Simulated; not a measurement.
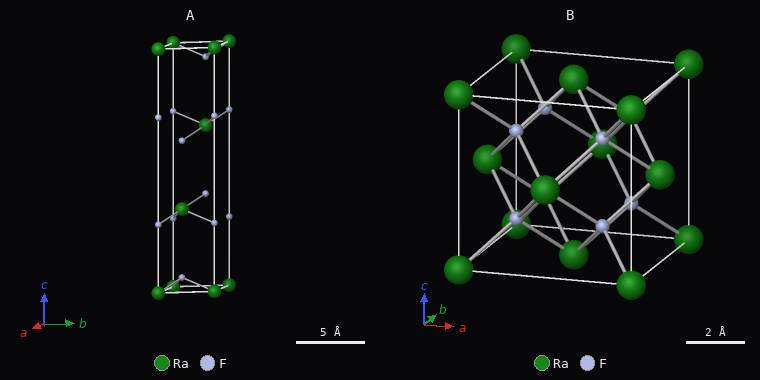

Two structures of RaF2, each relaxed to rest (conventional cells in solid outline, small ones repeated, not to one scale). Method: DFT PBEsol, scalar-relativistic, plane waves, PAW, without spin polarisation.

### Which two forms are compared?

A: 9 atoms a cell on a rhombohedral (trigonal R) lattice, R-3m. B: fluorite (CaF₂ type), Fm-3m.

### Which is the more stable form at this level of theory?

B is lower, by 198 meV/atom at this level of theory (energies at zero smearing). Volumes: A 32.5, B 21.1 Å³/atom.

One or both may be structure types tried for this composition rather than known phases.

Timing: of two timed runs behind this (inputs of 3 atoms), the shorter needed 9.6 s of wall time and the longer 20 s, on 4 threads of Arm Neoverse V1 (where recorded). Some hosts were shared with other jobs. The program was a development build.
